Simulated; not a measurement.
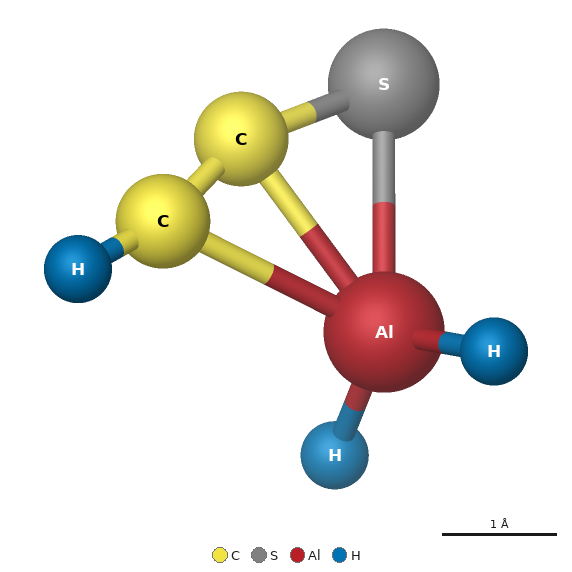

A ball-and-stick model of a molecule. Every bond is drawn as one stick, whatever its order.

The computed structure is the end point of a PBE0-D4/def2-TZVP optimisation. No frequency run is at hand to confirm it as a minimum.

Which formula does it have?

Answer. C2H3AlS, 7 atoms: 2 carbon, 3 hydrogen, 1 aluminium and 1 sulfur.

How many bonds of each kind are drawn?

Answer. 2 C–Al, 2 Al–H, 1 C–C, 1 C–S, 1 C–H, 1 Al–S. Sticks follow a distance rule.

The PBE0-D4/def2-TZVP relaxation behind this (7 atoms in its input) took 32 s of wall time on 2 threads of Arm Neoverse V2. The host was shared, so the time is rough. The program was a development build.
